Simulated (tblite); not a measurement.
**C7H14NOSi (charge −1): geometry relaxation (part 1 of 4)**

C7H14NOSi, charge −1, SMILES C=C(C)O[SiH-]N1CCCC1, computed with GFN2-xTB geometry optimisation, gas phase (tblite 0.8.0).

It belongs to a series of runs on one base structure; here: H on Si replaced by N-pyrrolidinyl.

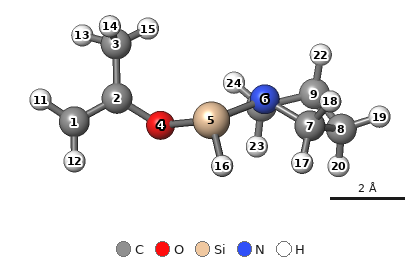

Figure 1. The starting structure (ball-and-stick view, seen at a tilt; atoms are numbered from 1 in the order of the input).

Input
```
{"job": {"kind": "relax", "xc": "GFN2-xTB", "basis": "xTB"}, "charge": -1, "multiplicity": 1}
C     -3.798500    -1.433800     0.249100
C     -2.823000    -0.549200     0.021700
C     -3.213600     0.842800    -0.263700
O     -1.488400    -0.951400     0.078600
Si    -0.314300    -0.317400     1.189700
N      1.029100     0.498300     0.355600
C      2.342700     0.184900     0.914900
C      3.325400     0.164100    -0.245800
C      2.485100     0.765500    -1.353300
C      1.146800     0.107500    -1.035100
H     -4.843100    -1.091000     0.199100
H     -3.528300    -2.449700     0.468500
H     -4.081700     0.741600    -0.982800
H     -3.608200     1.386500     0.632100
H     -2.430600     1.403900    -0.782900
H      0.194800    -1.322600     2.131500
H      2.349000    -0.773000     1.475400
H      2.628500     1.053800     1.537600
H      4.215100     0.781600    -0.064400
H      3.557200    -0.875300    -0.563900
H      2.846300     0.528500    -2.357500
H      2.344700     1.862800    -1.178400
H      1.328400    -0.995400    -1.090600
H      0.324800     0.456900    -1.660900
```

The first line tells a small driver script what to run in tblite; the rest is the geometry in Å.

Launch command:
```bash
OMP_NUM_THREADS=1 python <driver script> task.json out
```

Log
```
step      E/eV     max force
  0    -842.90771    3.275
  1    -843.33395    2.679
  2    -843.63609    1.590
  3    -843.84257    1.194
  4    -843.93534    0.862
  5    -843.99299    0.793
  6    -844.05680    0.656
  7    -844.10863    0.475
  8    -844.13769    0.397
  9    -844.15895    0.462
 10    -844.17424    0.331
 11    -844.18668    0.247
 12    -844.19645    0.216
 13    -844.20593    0.294
 14    -844.21470    0.272
 15    -844.22253    0.273
 16    -844.22985    0.217
 17    -844.23654    0.232
 18    -844.24216    0.195
 19    -844.24685    0.133
 20    -844.25100    0.144
 21    -844.25451    0.164
 22    -844.25721    0.146
 23    -844.25938    0.109
 24    -844.26132    0.102
 25    -844.26307    0.100
 26    -844.26465    0.078
 27    -844.26619    0.085
 28    -844.26784    0.104
 29    -844.26969    0.135
 30    -844.27151    0.108
 31    -844.27312    0.085
 32    -844.27471    0.099
 33    -844.27670    0.128
 34    -844.27945    0.164
 35    -844.28306    0.151
 36    -844.28721    0.143
 37    -844.29150    0.134
 38    -844.29590    0.194
 39    -844.30022    0.163
 40    -844.30407    0.150
 41    -844.30772    0.174
 42    -844.31197    0.199
 43    -844.31720    0.268
 44    -844.32308    0.243
 45    -844.32844    0.167
 46    -844.33104    0.189
 47    -844.33478    0.231
 48    -844.33825    0.172
 49    -844.34379    0.091
 50    -844.34686    0.119
 51    -844.34987    0.117
 52    -844.35249    0.113
 53    -844.35611    0.105
 54    -844.35964    0.112
 55    -844.36285    0.113
 56    -844.36559    0.135
 57    -844.36835    0.121
 58    -844.37157    0.094
 59    -844.37583    0.111
 60    -844.37868    0.114
 61    -844.38276    0.126
 62    -844.38681    0.148
 63    -844.39181    0.129
 64    -844.39672    0.149
 65    -844.40163    0.159
 66    -844.40657    0.179
 67    -844.41156    0.210
 68    -844.41490    0.172
 69    -844.41917    0.128
 70    -844.42190    0.100
 71    -844.42443    0.088
 72    -844.42670    0.094
 73    -844.42930    0.120
 74    -844.43200    0.145
 75    -844.43516    0.156
 76    -844.43898    0.144
 77    -844.44304    0.130
 78    -844.44673    0.144
 79    -844.44946    0.142
 80    -844.45212    0.148
 81    -844.45490    0.132
 82    -844.45879    0.117
 83    -844.46137    0.108
 84    -844.46403    0.089
 85    -844.46582    0.073
 86    -844.46716    0.065
 87    -844.46838    0.067
 88    -844.46948    0.059
 89    -844.47033    0.053
 90    -844.47107    0.057
 91    -844.47193    0.056
 92    -844.47293    0.073
 93    -844.47399    0.071
 94    -844.47502    0.070
 95    -844.47613    0.071
 96    -844.47739    0.065
 97    -844.47858    0.071
 98    -844.47958    0.074
 99    -844.48052    0.064
100    -844.48176    0.068
101    -844.48321    0.069
102    -844.48485    0.092
103    -844.48647    0.101
104    -844.48799    0.076
105    -844.48950    0.074
106    -844.49104    0.080
107    -844.49259    0.103
108    -844.49394    0.107
109    -844.49531    0.079
110    -844.49648    0.076
111    -844.49754    0.062
112    -844.49832    0.075
113    -844.49938    0.067
114    -844.50045    0.068
115    -844.50169    0.081
116    -844.50301    0.071
117    -844.50456    0.080
118    -844.50604    0.120
119    -844.50819    0.117
120    -844.51093    0.095
121    -844.51328    0.112
122    -844.51603    0.135
123    -844.51839    0.092
124    -844.51967    0.252
125    -844.52243    0.113
126    -844.52424    0.101
127    -844.52677    0.097
128    -844.52845    0.102
129    -844.52984    0.079
130    -844.53063    0.062
131    -844.53146    0.061
132    -844.53208    0.052
133    -844.53268    0.044
134    -844.53310    0.040
135    -844.53340    0.029
136    -844.53370    0.030
137    -844.53395    0.029
138    -844.53414    0.027
139    -844.53430    0.027
140    -844.53445    0.029
141    -844.53462    0.028
142    -844.53480    0.032
143    -844.53498    0.029
144    -844.53516    0.035
145    -844.53532    0.033
146    -844.53545    0.028
147    -844.53560    0.030
148    -844.53573    0.026
149    -844.53584    0.017
150    -844.53593    0.020
151    -844.53600    0.019
152    -844.53607    0.024
153    -844.53614    0.023
154    -844.53622    0.022
155    -844.53632    0.023
156    -844.53643    0.022
157    -844.53655    0.024
158    -844.53673    0.027
159    -844.53697    0.028
160    -844.53725    0.032
161    -844.53754    0.030
162    -844.53783    0.038
163    -844.53812    0.036
164    -844.53839    0.035
165    -844.53863    0.037
166    -844.53885    0.028
167    -844.53904    0.026
168    -844.53921    0.019
169    -844.53933    0.018
170    -844.53943    0.023
171    -844.53954    0.030
172    -844.53967    0.028
173    -844.53978    0.025
174    -844.53988    0.019
175    -844.53996    0.019
176    -844.54006    0.018
177    -844.54016    0.027
178    -844.54025    0.026
179    -844.54031    0.016
180    -844.54034    0.009
```

Trajectory as extended XYZ (Å, eV, eV/Å), 34 of the 181 frames kept, from step=0 to step=180
```
24
Properties=species:S:1:pos:R:3:forces:R:3 step=0 energy=-842.90771
C    -3.7985   -1.4338    0.2491   -0.1470   0.0720  -0.1300
C    -2.8230   -0.5492    0.0217    2.5320  -1.5310   0.8480
C    -3.2136    0.8428   -0.2637   -1.0950   0.9470  -1.0150
O    -1.4884   -0.9514    0.0786   -2.2190   0.5800  -0.4380
Si   -0.3143   -0.3174    1.1897   -1.4100   2.5080   1.5640
N     1.0291    0.4983    0.3556    0.0900  -1.3830  -0.3020
C     2.3427    0.1849    0.9149   -0.4400   0.6730   0.1360
C     3.3254    0.1641   -0.2458    0.2570  -0.1400  -0.7090
C     2.4851    0.7655   -1.3533   -0.4240   0.5610  -0.5220
C     1.1468    0.1075   -1.0351    0.8470  -0.0120   0.4310
H    -4.8431   -1.0910    0.1991    0.6540  -0.5850   0.0540
H    -3.5283   -2.4497    0.4685   -0.3990  -0.0990   0.0860
H    -4.0817    0.7416   -0.9828    0.6900   0.4610   0.5830
H    -3.6082    1.3865    0.6321    0.7190  -0.4510  -0.6620
H    -2.4306    1.4039   -0.7829   -0.1120  -0.0400   0.4830
H     0.1948   -1.3226    2.1315    0.3440  -1.0640  -0.6080
H     2.3490   -0.7730    1.4754    0.1380   0.5220   0.1200
H     2.6285    1.0538    1.5376   -0.2940  -0.5890   0.4680
H     4.2151    0.7816   -0.0644    0.0720  -0.5450   0.0550
H     3.5572   -0.8753   -0.5639    0.3530   0.5430   0.3900
H     2.8463    0.5285   -2.3575    0.1340   0.2940  -0.0510
H     2.3447    1.8628   -1.1784    0.3160  -0.7520  -0.4160
H     1.3284   -0.9954   -1.0906   -0.5470   0.2600  -0.6000
H     0.3248    0.4569   -1.6609   -0.0590  -0.2300   0.2360
24
Properties=species:S:1:pos:R:3:forces:R:3 step=5 energy=-843.99299
C    -3.7744   -1.4585    0.2462    0.1850   0.1470  -0.0260
C    -2.7889   -0.5720    0.0507    0.1540  -0.5350  -0.0520
C    -3.2149    0.8335   -0.2971   -0.1570   0.3150  -0.1120
O    -1.5141   -0.8949    0.0909   -0.0010   0.5850   0.5360
Si   -0.4284   -0.0750    1.3476    0.3830  -0.3520  -0.2060
N     1.0062    0.3878    0.3603    0.1450   0.1410  -0.1260
C     2.3256    0.2038    0.9099   -0.1040   0.0140   0.2400
C     3.3216    0.1835   -0.2686    0.0960  -0.1040   0.1640
C     2.4812    0.7650   -1.3871   -0.1140   0.0560   0.0310
C     1.1574    0.0883   -1.0348   -0.0730  -0.0900   0.0770
H    -4.8016   -1.1427    0.2003   -0.0890  -0.0850  -0.0650
H    -3.5787   -2.4814    0.4854    0.0430  -0.2400   0.1120
H    -4.0696    0.7846   -0.9803    0.1650   0.0900   0.0160
H    -3.5423    1.3592    0.5969    0.0870   0.0000   0.1410
H    -2.4194    1.4159   -0.7495    0.1490  -0.1130  -0.0240
H     0.1972   -1.4041    2.0186   -0.3900   0.3160  -0.4100
H     2.3773   -0.7224    1.4974    0.1630  -0.2010   0.1360
H     2.5860    1.0187    1.6055   -0.2380   0.0550   0.0110
H     4.2388    0.7332   -0.0578    0.0400   0.1170   0.0480
H     3.6007   -0.8420   -0.5287   -0.0030  -0.0210   0.0820
H     2.8611    0.5614   -2.3909   -0.0380  -0.0310   0.0080
H     2.3742    1.8417   -1.2292    0.0080  -0.0130  -0.1760
H     1.2758   -0.9978   -1.1881   -0.0920  -0.1890  -0.3410
H     0.3174    0.4341   -1.6229   -0.3200   0.1370  -0.0620
24
Properties=species:S:1:pos:R:3:forces:R:3 step=11 energy=-844.18668
C    -3.7433   -1.4847    0.2454   -0.0200  -0.0010   0.0280
C    -2.7814   -0.5684    0.0747   -0.0140   0.0560   0.0000
C    -3.2072    0.8415   -0.3005    0.0700  -0.0280   0.0930
O    -1.5060   -0.7901    0.2012    0.1420  -0.1140   0.0250
Si   -0.3816   -0.0489    1.3604   -0.0670   0.0940  -0.0440
N     1.0252    0.3583    0.3397   -0.0920  -0.0380   0.0510
C     2.3205    0.1953    0.9273   -0.0310  -0.0310  -0.0170
C     3.3202    0.1914   -0.2509   -0.0070  -0.0040   0.1140
C     2.4727    0.7511   -1.3900    0.0660  -0.0470  -0.0050
C     1.1453    0.0755   -1.0549   -0.1210  -0.0400   0.0510
H    -4.7744   -1.1902    0.1664   -0.1220  -0.0150  -0.1530
H    -3.5737   -2.5109    0.5154    0.2190   0.0030   0.0600
H    -4.0466    0.8272   -0.9898   -0.0760   0.0130  -0.0300
H    -3.4972    1.3506    0.6122   -0.0370   0.1730   0.1010
H    -2.3803    1.3851   -0.7433    0.1150  -0.0270  -0.0190
H     0.1005   -1.3811    1.8818   -0.0240  -0.1950   0.0520
H     2.4144   -0.7356    1.5269   -0.0040   0.0440  -0.0670
H     2.5076    1.0224    1.6326   -0.0290  -0.0010  -0.0570
H     4.2336    0.7512   -0.0418   -0.0340   0.1240  -0.0020
H     3.6092   -0.8362   -0.4889    0.0020  -0.0100   0.0060
H     2.8574    0.5420   -2.3855    0.1040  -0.1740  -0.1410
H     2.3719    1.8299   -1.2779   -0.0580   0.0980   0.0210
H     1.2267   -1.0087   -1.2907   -0.0010  -0.0280  -0.0470
H     0.2747    0.4530   -1.5953    0.0210   0.1490  -0.0210
24
Properties=species:S:1:pos:R:3:forces:R:3 step=16 energy=-844.22985
C    -3.7345   -1.4850    0.2505    0.0350  -0.0100  -0.0180
C    -2.7799   -0.5581    0.0981   -0.1190   0.1020  -0.0420
C    -3.1942    0.8563   -0.2789    0.0730  -0.0400   0.0070
O    -1.5070   -0.7964    0.2328   -0.0720   0.0080  -0.0350
Si   -0.3852   -0.0464    1.3622    0.0100  -0.1840   0.1140
N     1.0150    0.3343    0.3324   -0.0510  -0.0020  -0.0110
C     2.3068    0.1921    0.9248   -0.0010   0.0080  -0.0300
C     3.3155    0.1997   -0.2405   -0.0450   0.0450  -0.0440
C     2.4750    0.7365   -1.3990   -0.0380  -0.0620   0.0200
C     1.1336    0.0743   -1.0638   -0.0020   0.0160  -0.0720
H    -4.7731   -1.2265    0.1017    0.0940  -0.1250   0.0090
H    -3.4995   -2.4957    0.5406   -0.0480   0.0470  -0.0180
H    -4.0346    0.8459   -0.9754    0.0520   0.0130   0.0760
H    -3.4838    1.3952    0.6250    0.0970   0.0090  -0.0850
H    -2.3455    1.3576   -0.7372   -0.0250   0.0710   0.0530
H     0.0562   -1.4237    1.8632    0.0210   0.0420   0.0710
H     2.4180   -0.7357    1.5200   -0.0420   0.0050   0.0310
H     2.4720    1.0270    1.6223    0.0050   0.0200   0.0510
H     4.2080    0.7963   -0.0334   -0.0330  -0.0410   0.0030
H     3.6147   -0.8288   -0.4676    0.0970   0.0890   0.0220
H     2.8767    0.4812   -2.3868   -0.0540   0.0700   0.1060
H     2.3579    1.8205   -1.2959    0.0910  -0.0940  -0.1430
H     1.1999   -1.0067   -1.3302   -0.0970   0.0530  -0.0170
H     0.2762    0.5058   -1.5906    0.0510  -0.0390  -0.0470
24
Properties=species:S:1:pos:R:3:forces:R:3 step=22 energy=-844.25721
C    -3.7213   -1.4884    0.2433   -0.0170  -0.0040  -0.0100
C    -2.7867   -0.5394    0.1110    0.0850  -0.0970  -0.0690
C    -3.1702    0.8746   -0.2686   -0.0290   0.0500  -0.0120
O    -1.5166   -0.7944    0.2535   -0.0070   0.0300   0.0330
Si   -0.3855   -0.0889    1.3876    0.0000   0.0140   0.0220
N     0.9913    0.3104    0.3289    0.0230   0.0340  -0.0390
C     2.2854    0.1933    0.9236   -0.0170   0.0030   0.0190
C     3.3036    0.2126   -0.2301    0.0300   0.0080  -0.0430
C     2.4689    0.7140   -1.4038   -0.0160   0.0360  -0.0510
C     1.1146    0.0767   -1.0748    0.0210   0.0150  -0.0290
H    -4.7635   -1.2948    0.0554   -0.0270   0.0420   0.0290
H    -3.4551   -2.4832    0.5544   -0.0020  -0.0270  -0.0400
H    -4.0191    0.8724   -0.9527    0.0430   0.0580   0.0090
H    -3.4371    1.4356    0.6261    0.0240  -0.0250   0.0440
H    -2.3146    1.3665   -0.7242   -0.0240  -0.0090  -0.0460
H     0.0402   -1.4634    1.8808    0.0770  -0.0480   0.0420
H     2.4038   -0.7278    1.5240   -0.0200  -0.0540   0.0470
H     2.4404    1.0294    1.6251   -0.0330   0.0190  -0.0030
H     4.1790    0.8306   -0.0236   -0.0070   0.0760   0.0420
H     3.6543   -0.8007   -0.4432   -0.0100  -0.0270   0.0240
H     2.8794    0.4407   -2.3791   -0.0300  -0.0830  -0.0110
H     2.3741    1.8016   -1.3577   -0.0030   0.0020   0.0110
H     1.1415   -0.9954   -1.3688   -0.0060  -0.0450   0.0230
H     0.2813    0.5377   -1.6126   -0.0560   0.0330   0.0080
24
Properties=species:S:1:pos:R:3:forces:R:3 step=27 energy=-844.26619
C    -3.7175   -1.4913    0.2326    0.0080   0.0100  -0.0200
C    -2.7814   -0.5420    0.1000    0.0070   0.0110   0.0490
C    -3.1602    0.8808   -0.2670    0.0150  -0.0150  -0.0110
O    -1.5136   -0.7915    0.2652    0.0290  -0.0310  -0.0140
Si   -0.3759   -0.1036    1.3998    0.0000  -0.0150  -0.0150
N     0.9856    0.3108    0.3235   -0.0360  -0.0090   0.0450
C     2.2772    0.1922    0.9232   -0.0330   0.0220   0.0010
C     3.3014    0.2201   -0.2291   -0.0370   0.0000   0.0510
C     2.4658    0.7071   -1.4127   -0.0060  -0.0460   0.0280
C     1.1066    0.0801   -1.0826   -0.0360  -0.0190   0.0750
H    -4.7629   -1.3021    0.0540    0.0140   0.0600  -0.0100
H    -3.4490   -2.4874    0.5410    0.0010   0.0030  -0.0400
H    -4.0104    0.9010   -0.9462   -0.0510  -0.0020   0.0210
H    -3.4090    1.4337    0.6388    0.0290  -0.0310   0.0080
H    -2.3111    1.3719   -0.7346    0.0410  -0.0170   0.0020
H     0.0651   -1.4855    1.9006    0.0290   0.0500  -0.0550
H     2.3895   -0.7299    1.5319    0.0090   0.0510  -0.0680
H     2.4205    1.0316    1.6246    0.0040  -0.0190  -0.0050
H     4.1609    0.8595   -0.0107   -0.0340  -0.0090  -0.0250
H     3.6666   -0.7921   -0.4282    0.0090   0.0410   0.0040
H     2.8688    0.4050   -2.3824    0.0070  -0.0120  -0.0060
H     2.3799    1.7965   -1.3802   -0.0080  -0.0370  -0.0330
H     1.1192   -0.9950   -1.3714    0.0170   0.0150  -0.0090
H     0.2719    0.5499   -1.6158    0.0210  -0.0020   0.0290
```

Timing: the GFN2-xTB geometry optimisation behind this (24 atoms in its input) took 2.1 s on one thread of AMD EPYC 7R43, with a peak memory of 0.18 GiB. The host was shared with other jobs, which can slow a run.
